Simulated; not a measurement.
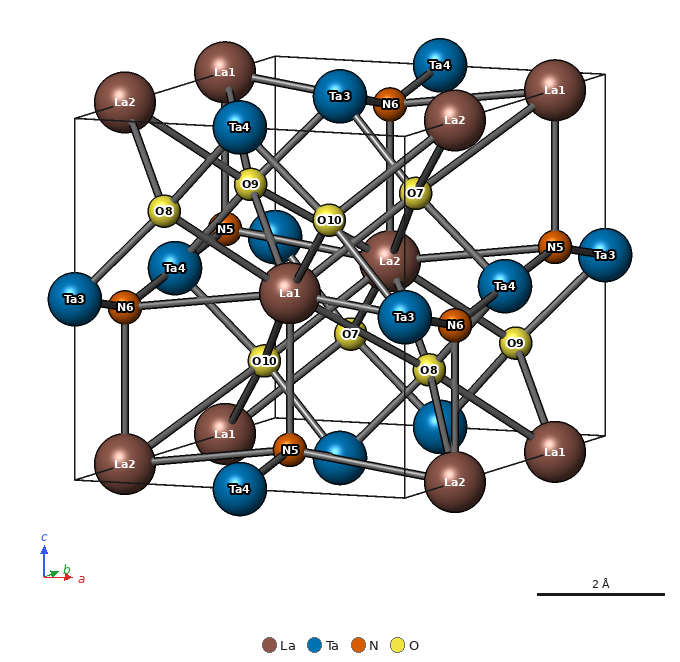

*The input geometry (ball-and-stick view of the cell 2 times as large as that of the calculation, set on its symmetry axes, seen slightly off an axis; atoms are numbered from 1 in the order of the input). An atom can appear more than once, as a periodic image.*

## Run report: LaTaNO$_{2}$, geometry relaxation (part 1 of 2)

The run: geometry relaxation of LaTaNO$_{2}$ (10 atoms in the cell). Method and program: DFT r2SCAN, scalar-relativistic, plane waves, PAW, no spin polarisation.

The structure was built on a prototype by a generator; it need not be a known phase. Figures and captions count atoms from 1; the log counts them from 0 in places.

**Input file**
```yaml
crystal:
  lattice:
    - [-2.8301146358, 4.0957697824, 2.8848993899]
    - [2.8301146358, -4.0957697824, 2.8848993899]
    - [2.8301146358, 4.0957697824, -2.8848993899]
  atoms:
    - { symbol: La, position: [0.7487526426, -0.0012473574, 0.75] }
    - { symbol: La, position: [0.2512473574, 1.0012473574, 0.25] }
    - { symbol: Ta, position: [0.5, 0.5, 0.0] }
    - { symbol: Ta, position: [0.0, 0.5, 0.5] }
    - { symbol: "N", position: [0.3154409141, 0.5654409141, 0.75] }
    - { symbol: "N", position: [0.6845590859, 0.4345590859, 0.25] }
    - { symbol: O, position: [0.2158572402, 0.5, 0.2158572402] }
    - { symbol: O, position: [0.7841427598, 0.0, 0.2841427598] }
    - { symbol: O, position: [0.2158572402, 0.0, 0.7158572402] }
    - { symbol: O, position: [0.7841427598, 0.5, 0.7841427598] }
basis:
  ecutwfc: 500
kpoints:
  mp_grid: { grid: [10, 10, 10] }
hamiltonian:
  xc: r2scan
scf:
  occupations: { method: gaussian, width: 0.1 }
output:
  forces: true
  stress: true
  eigenvalues: true
relax:
  adjacent_minimum: "off"
  f_tol: 0.005
  max_steps: 50
  cell: { stress_tol: 0.05 }
```

Command:
```bash
dft run input.yaml --threads 4 --pin off --max-ram 10240MiB --backend cpu --events-out ev --progress --plain --runs-dir out
```

**What the program printed**
```
Engine: dft, x86_64-unknown-linux-gnu
Pseudopotentials: kind: paw
Pseudopotential: La, paw, valence charge 11, recommended cutoff 500 eV (meta_gga), La.paw
Pseudopotential: Ta, paw, valence charge 13, recommended cutoff 500 eV (meta_gga), Ta.paw
Pseudopotential: N, paw, valence charge 5, recommended cutoff 500 eV (meta_gga), N.paw
Pseudopotential: O, paw, valence charge 6, recommended cutoff 500 eV (meta_gga), O.paw
Functional definition: r2SCAN
  parameter k0 = 0.174
  parameter k1 = 0.065
  parameter a1 = 4.9479
  exchange = r2scan_x(k0 = k0, k1 = k1, a1 = a1)
  correlation = r2scan_c
Crystal: 10 atoms, lattice volume = 133.761 Å³
Basis set: ecut = 500 eV, 3415 PW (Γ), exchange–correlation on 180×180×180 points (64 copies of the dense FFT grid, shifted against one another)
Bands: 51, of which v1, the nominal top of the filled ones, is band 41 counted from 1 (40 counted from 0)
Symmetry: 8 space group operations
Space group: Imma (ITA 74), of the structure as read, at distance tolerance 5.1e-5 Å
k-points: 171 of 1000
Non-local potential: La, projectors of the file, l = 0: 3, l = 1: 2, l = 2: 2, l = 3: 3
Non-local potential: Ta, projectors of the file, l = 0: 3, l = 1: 2, l = 2: 2, l = 3: 1
Non-local potential: N, projectors of the file, l = 0: 2, l = 1: 2, l = 2: 1
Non-local potential: O, projectors of the file, l = 0: 2, l = 1: 2, l = 2: 1
PAW form: soft (Blöchl's): semilocal exchange-correlation on the pseudo side does not see the compensation charge
PAW frozen core: La, regenerated for the run's functional (the file was generated under x = pbe(κ = 0.804, μ = 0.2195149727645171), c = pbe(β = 0.06672455060314922))
PAW frozen core: Ta, regenerated for the run's functional (the file was generated under x = pbe(κ = 0.804, μ = 0.2195149727645171), c = pbe(β = 0.06672455060314922))
PAW frozen core: N, regenerated for the run's functional (the file was generated under x = pbe(κ = 0.804, μ = 0.2195149727645171), c = pbe(β = 0.06672455060314922))
PAW frozen core: O, regenerated for the run's functional (the file was generated under x = pbe(κ = 0.804, μ = 0.2195149727645171), c = pbe(β = 0.06672455060314922))
PAW one-centre angular grid: La, 974 points (default); XC on 160 Gauss nodes
PAW one-centre angular grid: Ta, 590 points (default); XC on 160 Gauss nodes
PAW one-centre angular grid: N, 302 points (default); XC on 160 Gauss nodes
PAW one-centre angular grid: O, 302 points (default); XC on 160 Gauss nodes
Initial density: superposition of atomic densities (neutral atoms: chi_scale 0, normalization atom), corrected by the library's trained network
Initial wavefunctions: pseudopotential atomic-orbital guess
Functional: x = r2scan, c = r2scan; τ floored in thin density (d = 2e-4 eV/Å³)
SCF iter   1: F=—  HF=-35477.797769 eV  |F-HF|=—  |Δ(HF+E_count)|=         —  Δρ=1.47e-2  dr2=5.16e-1  dr2_τ=5.33e-1  ethr=1.77e-3  ⟨swp⟩=6.2  Hψ=35110  notcnv=0
preconditioner: auto → Kerker (q_TF=auto, 2.515 Å⁻¹)  [metal: Δε(μ)=0.011 eV  Ē_g=12.591 eV  σ=0.100 eV  W_gap=0.06  n_scr=26 (ndim 8)  ℏωp=25.3 eV  f_vac=0.000  D(μ)=2.86/eV (n_scr^D=14)]
SCF iter   2: F=—  HF=-35477.965704 eV  |F-HF|=—  |Δ(HF+E_count)|=   1.68e-1  Δρ=7.70e-3  dr2=1.38e-1  dr2_τ=4.93e-3  ethr=6.29e-4  ⟨swp⟩=5.3  Hψ=18301  notcnv=0  defer=639
SCF iter   3: F=—  HF=-35477.937598 eV  |F-HF|=—  |Δ(HF+E_count)|=   2.81e-2  Δρ=2.71e-3  dr2=5.43e-3  dr2_τ=4.89e-4  ethr=1.68e-4  ⟨swp⟩=4.9  Hψ=16403  notcnv=0  defer=646
SCF iter   4: F=—  HF=-35477.938698 eV  |F-HF|=—  |Δ(HF+E_count)|=   1.10e-3  Δρ=1.59e-3  dr2=4.82e-3  dr2_τ=2.50e-4  ethr=6.62e-6  ⟨swp⟩=3.2  Hψ=17102  notcnv=0  defer=607
SCF iter   5: F=—  HF=-35477.937698 eV  |F-HF|=—  |Δ(HF+E_count)|=   1.00e-3  Δρ=3.78e-4  dr2=4.27e-4  dr2_τ=1.25e-5  ethr=5.88e-6  ⟨swp⟩=2.0  Hψ=11787  notcnv=0  defer=604
SCF iter   6: F=—  HF=-35477.937660 eV  |F-HF|=—  |Δ(HF+E_count)|=   3.74e-5  Δρ=2.15e-4  dr2=8.20e-5  dr2_τ=3.40e-6  ethr=5.20e-7  ⟨swp⟩=2.2  Hψ=13914  notcnv=0  defer=604
SCF iter   7: F=—  HF=-35477.937765 eV  |F-HF|=—  |Δ(HF+E_count)|=   1.05e-4  Δρ=6.58e-5  dr2=8.25e-6  dr2_τ=7.59e-7  ethr=1.00e-7  ⟨swp⟩=2.0  Hψ=12389  notcnv=0  defer=603
SCF iter   8: F=—  HF=-35477.937764 eV  |F-HF|=—  |Δ(HF+E_count)|=   1.14e-6  Δρ=2.62e-5  dr2=1.64e-6  dr2_τ=7.69e-8  ethr=1.01e-8  ⟨swp⟩=2.0  Hψ=11776  notcnv=0  defer=603
SCF iter   9: F=-35477.937763 eV  HF=-35477.937763 eV  |F-HF|=5.17e-8  |Δ(HF+E_count)|=   2.55e-7  Δρ=6.04e-6  dr2=7.66e-8  dr2_τ=1.50e-9  ethr=1.22e-10  ⟨swp⟩=16.3  Hψ=56402  notcnv=0
SCF 1 converged in 9 iterations: F = -35477.937763 eV  dr2 = 7.66e-8
  greatest PAW one-centre occupation: 0.998 electrons in one spin orbital (limit 2), on the Ta atom at site 2 (counted from 0), in its partial waves of l = 0
relax step   1: F+E_penalty+E_count = -35477.93776334 eV  Δ(F+E_penalty+E_count) = +0.000e0 eV  max|allowed force component| = 6.387e-2 eV/Å  Δτ_max = 0.0000 Å  P = -3.338 GPa  Ω = 133.761 Å³  (9 SCF iters, dr2 threshold 1.00e-7 eV, accepted)
Crystal: 10 atoms, lattice volume = 130.410 Å³
Basis set: ecut = 500 eV, 3315 PW (Γ), exchange–correlation on 180×180×180 points (64 copies of the dense FFT grid, shifted against one another)
Initial density: handed on by an earlier stage of this run
Initial wavefunctions: those handed on with the density
iter 1 solved again at ethr=2.06e-5 eV; its pass at ethr=3.10e-3 eV (dr2=1.69e-2 eV) is discarded
SCF iter   1: F=—  HF=-35477.907446 eV  |F-HF|=—  |Δ(HF+E_count)|=         —  Δρ=3.15e-3  dr2=1.75e-2  dr2_τ=4.25e-2  ethr=2.06e-5  ⟨swp⟩=1.6  Hψ=45792  notcnv=0
preconditioner: auto → Kerker (q_TF=auto, 2.525 Å⁻¹)  [metal: Δε(μ)=0.004 eV  Ē_g=12.290 eV  σ=0.100 eV  W_gap=0.02  n_scr=26 (ndim 8)  ℏωp=25.6 eV  f_vac=0.000  D(μ)=3.05/eV (n_scr^D=14)]
SCF iter   2: F=—  HF=-35477.952354 eV  |F-HF|=—  |Δ(HF+E_count)|=   4.49e-2  Δρ=1.62e-3  dr2=3.75e-3  dr2_τ=2.88e-4  ethr=2.06e-5  ⟨swp⟩=2.0  Hψ=14173  notcnv=0
SCF iter   3: F=—  HF=-35477.951866 eV  |F-HF|=—  |Δ(HF+E_count)|=   4.88e-4  Δρ=7.73e-4  dr2=7.95e-4  dr2_τ=1.46e-4  ethr=4.58e-6  ⟨swp⟩=2.0  Hψ=13964  notcnv=0
SCF iter   4: F=—  HF=-35477.951889 eV  |F-HF|=—  |Δ(HF+E_count)|=   2.29e-5  Δρ=3.14e-4  dr2=1.79e-4  dr2_τ=1.12e-5  ethr=9.70e-7  ⟨swp⟩=2.0  Hψ=13689  notcnv=0
SCF iter   5: F=—  HF=-35477.951877 eV  |F-HF|=—  |Δ(HF+E_count)|=   1.21e-5  Δρ=8.17e-5  dr2=1.55e-5  dr2_τ=7.12e-7  ethr=2.19e-7  ⟨swp⟩=2.1  Hψ=13379  notcnv=0
SCF iter   6: F=—  HF=-35477.951877 eV  |F-HF|=—  |Δ(HF+E_count)|=   2.97e-7  Δρ=3.98e-5  dr2=2.47e-6  dr2_τ=3.15e-7  ethr=1.89e-8  ⟨swp⟩=2.0  Hψ=13948  notcnv=0
SCF iter   7: F=-35477.951877 eV  HF=-35477.951877 eV  |F-HF|=7.00e-8  |Δ(HF+E_count)|=   1.50e-7  Δρ=1.18e-5  dr2=2.75e-7  dr2_τ=1.63e-8  ethr=1.22e-9  ⟨swp⟩=10.7  Hψ=45361  notcnv=0
SCF 2 converged in 7 iterations: F = -35477.951877 eV  dr2 = 2.75e-7
  greatest PAW one-centre occupation: 0.998 electrons in one spin orbital (limit 2), on the Ta atom at site 3 (counted from 0), in its partial waves of l = 0
relax step   2: F+E_penalty+E_count = -35477.95187659 eV  Δ(F+E_penalty+E_count) = -1.411e-2 eV  max|allowed force component| = 3.488e-2 eV/Å  Δτ_max = 0.0027 Å  P = +2.193 GPa  Ω = 130.410 Å³  energy of the carried Pulay correction = +1.446e-3 eV  (7 SCF iters, dr2 threshold 1.00e-6 eV, accepted)
Crystal: 10 atoms, lattice volume = 131.757 Å³
Basis set: ecut = 500 eV, 3371 PW (Γ), exchange–correlation on 180×180×180 points (64 copies of the dense FFT grid, shifted against one another)
iter 1 solved again at ethr=3.83e-6 eV; its pass at ethr=3.10e-3 eV (dr2=3.14e-3 eV) is discarded
SCF iter   1: F=—  HF=-35477.953084 eV  |F-HF|=—  |Δ(HF+E_count)|=         —  Δρ=1.41e-3  dr2=3.08e-3  dr2_τ=1.67e-2  ethr=3.83e-6  ⟨swp⟩=2.3  Hψ=45979  notcnv=0
preconditioner: auto → Kerker (q_TF=auto, 2.521 Å⁻¹)  [metal: Δε(μ)=0.004 eV  Ē_g=12.211 eV  σ=0.100 eV  W_gap=0.02  n_scr=26 (ndim 8)  ℏωp=25.5 eV  f_vac=0.000  D(μ)=3.09/eV (n_scr^D=14)]
SCF iter   2: F=—  HF=-35477.961341 eV  |F-HF|=—  |Δ(HF+E_count)|=   8.26e-3  Δρ=7.77e-4  dr2=9.15e-4  dr2_τ=5.28e-5  ethr=3.76e-6  ⟨swp⟩=2.0  Hψ=14057  notcnv=0
SCF iter   3: F=—  HF=-35477.961355 eV  |F-HF|=—  |Δ(HF+E_count)|=   1.44e-5  Δρ=4.18e-4  dr2=2.40e-4  dr2_τ=3.86e-5  ethr=1.12e-6  ⟨swp⟩=2.0  Hψ=14033  notcnv=0
SCF iter   4: F=—  HF=-35477.961329 eV  |F-HF|=—  |Δ(HF+E_count)|=   2.57e-5  Δρ=1.50e-4  dr2=4.47e-5  dr2_τ=2.89e-6  ethr=2.93e-7  ⟨swp⟩=2.0  Hψ=13406  notcnv=0
SCF iter   5: F=—  HF=-35477.961331 eV  |F-HF|=—  |Δ(HF+E_count)|=   1.50e-6  Δρ=4.25e-5  dr2=3.79e-6  dr2_τ=2.40e-7  ethr=5.45e-8  ⟨swp⟩=2.0  Hψ=14387  notcnv=0
SCF iter   6: F=-35477.961331 eV  HF=-35477.961331 eV  |F-HF|=2.06e-7  |Δ(HF+E_count)|=   3.25e-7  Δρ=1.99e-5  dr2=6.72e-7  dr2_τ=7.87e-8  ethr=1.22e-9  ⟨swp⟩=10.7  Hψ=45486  notcnv=0
SCF 3 converged in 6 iterations: F = -35477.961331 eV  dr2 = 6.72e-7
relax step   3: F+E_penalty+E_count = -35477.96133094 eV  Δ(F+E_penalty+E_count) = -9.454e-3 eV  max|allowed force component| = 2.769e-2 eV/Å  Δτ_max = 0.0071 Å  P = -0.078 GPa  Ω = 131.757 Å³  energy of the carried Pulay correction = +8.603e-4 eV  (6 SCF iters, dr2 threshold 1.00e-6 eV, accepted)
Crystal: 10 atoms, lattice volume = 131.764 Å³
Basis set: ecut = 500 eV, 3379 PW (Γ), exchange–correlation on 180×180×180 points (64 copies of the dense FFT grid, shifted against one another)
iter 1 solved again at ethr=2.08e-6 eV; its pass at ethr=3.10e-3 eV (dr2=1.71e-3 eV) is discarded
SCF iter   1: F=—  HF=-35477.961867 eV  |F-HF|=—  |Δ(HF+E_count)|=         —  Δρ=1.19e-3  dr2=1.71e-3  dr2_τ=2.48e-2  ethr=2.08e-6  ⟨swp⟩=3.4  Hψ=42888  notcnv=0
preconditioner: auto → Kerker (q_TF=auto, 2.521 Å⁻¹)  [metal: Δε(μ)=0.008 eV  Ē_g=12.214 eV  σ=0.100 eV  W_gap=0.04  n_scr=26 (ndim 8)  ℏωp=25.5 eV  f_vac=0.000  D(μ)=3.07/eV (n_scr^D=14)]
SCF iter   2: F=—  HF=-35477.962160 eV  |F-HF|=—  |Δ(HF+E_count)|=   2.93e-4  Δρ=6.59e-4  dr2=6.58e-4  dr2_τ=2.34e-5  ethr=2.08e-6  ⟨swp⟩=2.0  Hψ=14060  notcnv=0
SCF iter   3: F=—  HF=-35477.962078 eV  |F-HF|=—  |Δ(HF+E_count)|=   8.17e-5  Δρ=1.96e-4  dr2=6.10e-5  dr2_τ=7.53e-6  ethr=8.02e-7  ⟨swp⟩=2.0  Hψ=12332  notcnv=0
SCF iter   4: F=—  HF=-35477.962107 eV  |F-HF|=—  |Δ(HF+E_count)|=   2.92e-5  Δρ=7.73e-5  dr2=6.83e-6  dr2_τ=5.85e-7  ethr=7.44e-8  ⟨swp⟩=2.0  Hψ=12459  notcnv=0
SCF iter   5: F=—  HF=-35477.962227 eV  |F-HF|=—  |Δ(HF+E_count)|=   1.20e-4  Δρ=3.79e-5  dr2=1.95e-6  dr2_τ=2.31e-7  ethr=8.33e-9  ⟨swp⟩=2.0  Hψ=14232  notcnv=0
SCF iter   6: F=—  HF=-35477.962227 eV  |F-HF|=—  |Δ(HF+E_count)|=   7.62e-8  Δρ=1.09e-5  dr2=1.27e-7  dr2_τ=1.08e-8  ethr=2.38e-9  ⟨swp⟩=2.0  Hψ=14155  notcnv=0
SCF iter   7: F=-35477.962227 eV  HF=-35477.962227 eV  |F-HF|=2.84e-8  |Δ(HF+E_count)|=   4.85e-8  Δρ=4.95e-6  dr2=4.42e-8  dr2_τ=4.65e-9  ethr=5.84e-11  ⟨swp⟩=10.2  Hψ=44103  notcnv=0
SCF 4 converged in 7 iterations: F = -35477.962227 eV  dr2 = 4.42e-8
relax step   4: F+E_penalty+E_count = -35477.96222694 eV  Δ(F+E_penalty+E_count) = -8.960e-4 eV  max|allowed force component| = 4.549e-3 eV/Å  Δτ_max = 0.0123 Å  P = -0.013 GPa  Ω = 131.764 Å³  energy of the carried Pulay correction = +8.574e-4 eV  (7 SCF iters, dr2 threshold 4.79e-8 eV, accepted)
Crystal: 10 atoms, lattice volume = 131.761 Å³
iter 1 solved again at ethr=7.27e-9 eV; its pass at ethr=3.10e-3 eV (dr2=5.96e-6 eV) is discarded
SCF iter   1: F=—  HF=-35477.962234 eV  |F-HF|=—  |Δ(HF+E_count)|=         —  Δρ=9.19e-5  dr2=5.82e-6  dr2_τ=1.16e-4  ethr=7.27e-9  ⟨swp⟩=4.1  Hψ=49248  notcnv=0
preconditioner: auto → Kerker (q_TF=auto, 2.521 Å⁻¹)  [metal: Δε(μ)=0.005 eV  Ē_g=12.209 eV  σ=0.100 eV  W_gap=0.03  n_scr=26 (ndim 8)  ℏωp=25.5 eV  f_vac=0.000  D(μ)=3.08/eV (n_scr^D=14)]
SCF iter   2: F=—  HF=-35477.962249 eV  |F-HF|=—  |Δ(HF+E_count)|=   1.52e-5  Δρ=5.18e-5  dr2=2.26e-6  dr2_τ=1.07e-7  ethr=7.10e-9  ⟨swp⟩=2.0  Hψ=14942  notcnv=0
SCF iter   3: F=—  HF=-35477.962249 eV  |F-HF|=—  |Δ(HF+E_count)|=   1.31e-7  Δρ=1.37e-5  dr2=2.57e-7  dr2_τ=3.57e-8  ethr=2.76e-9  ⟨swp⟩=2.3  Hψ=13914  notcnv=0
SCF iter   4: F=—  HF=-35477.962249 eV  |F-HF|=—  |Δ(HF+E_count)|=   9.97e-8  Δρ=6.28e-6  dr2=4.45e-8  dr2_τ=1.57e-9  ethr=3.13e-10  ⟨swp⟩=2.0  Hψ=12239  notcnv=0
SCF iter   5: F=-35477.962249 eV  HF=-35477.962249 eV  |F-HF|=1.75e-9  |Δ(HF+E_count)|=   1.36e-8  Δρ=2.13e-6  dr2=4.42e-9  dr2_τ=7.94e-10  ethr=1.46e-11  ⟨swp⟩=5.8  Hψ=33455  notcnv=0
SCF 5 converged in 5 iterations: F = -35477.962249 eV  dr2 = 4.42e-9
relax step   5: F+E_penalty+E_count = -35477.96224917 eV  Δ(F+E_penalty+E_count) = -2.223e-5 eV  max|allowed force component| = 2.257e-3 eV/Å  Δτ_max = 0.0008 Å  P = -0.001 GPa  Ω = 131.761 Å³  energy of the carried Pulay correction = +8.586e-4 eV  (5 SCF iters, dr2 threshold 1.20e-8 eV, accepted)
Initial wavefunctions: pseudopotential atomic-orbital guess (no wavefunctions were taken with the density)
iter 1 solved again at ethr=4.32e-8 eV; its pass at ethr=3.10e-3 eV (dr2=3.54e-5 eV) is discarded
SCF iter   1: F=—  HF=-35477.961256 eV  |F-HF|=—  |Δ(HF+E_count)|=         —  Δρ=3.95e-5  dr2=2.00e-7  dr2_τ=9.91e-7  ethr=4.32e-8  ⟨swp⟩=7.4  Hψ=66073  notcnv=0
preconditioner: auto → Kerker (q_TF=auto, 2.521 Å⁻¹)  [metal: Δε(μ)=0.005 eV  Ē_g=12.208 eV  σ=0.100 eV  W_gap=0.03  n_scr=26 (ndim 8)  ℏωp=25.5 eV  f_vac=0.000  D(μ)=3.08/eV (n_scr^D=14)]
SCF iter   2: F=—  HF=-35477.961374 eV  |F-HF|=—  |Δ(HF+E_count)|=   1.18e-4  Δρ=2.09e-5  dr2=5.96e-8  dr2_τ=6.90e-8  ethr=2.44e-10  ⟨swp⟩=2.5  Hψ=15812  notcnv=0
SCF iter   3: F=—  HF=-35477.961374 eV  |F-HF|=—  |Δ(HF+E_count)|=   1.29e-7  Δρ=3.29e-6  dr2=7.13e-9  dr2_τ=2.45e-9  ethr=7.27e-11  ⟨swp⟩=2.0  Hψ=14367  notcnv=0
SCF iter   4: F=—  HF=-35477.961374 eV  |F-HF|=—  |Δ(HF+E_count)|=  4.44e-10  Δρ=5.39e-7  dr2=3.08e-10  dr2_τ=3.50e-11  ethr=8.70e-12  ⟨swp⟩=2.0  Hψ=13690  notcnv=0
SCF iter   5: F=-35477.961374 eV  HF=-35477.961374 eV  |F-HF|=3.64e-11  |Δ(HF+E_count)|=  1.09e-10  Δρ=1.65e-7  dr2=6.43e-11  dr2_τ=5.01e-12  ethr=1.00e-12  ⟨swp⟩=7.1  Hψ=35495  notcnv=0
SCF 6 converged in 5 iterations: F = -35477.961374 eV  dr2 = 6.43e-11
relax step   6: F+E_penalty+E_count = -35477.96137424 eV  Δ(F+E_penalty+E_count) = +8.749e-4 eV  max|allowed force component| = 2.318e-3 eV/Å  Δτ_max = 0.0000 Å  P = +0.003 GPa  Ω = 131.761 Å³  stress off target by 1.04e-2 GPa  SCF on the basis re-selected at this cell (its energy is not comparable with the rows above)  (5 SCF iters)
```

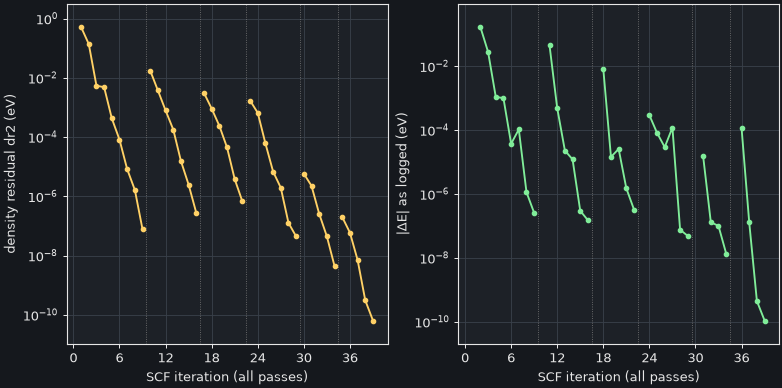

*Convergence of the self-consistent field: density residual dr2 and size of the energy change against the SCF iteration. The dotted lines part the SCF passes of the relaxation: geometry steps, rejected trials and re-solves on a re-selected basis.*

The 6 passes take 5 to 9 iterations each, 39 in all.

Run time: the r2SCAN cell relaxation behind this (10 atoms in its input) took 6 min of wall time on 4 threads of AMD EPYC (Zen 3), with a peak memory of 1.7 GiB. The host was shared with other jobs. The program was a development build.
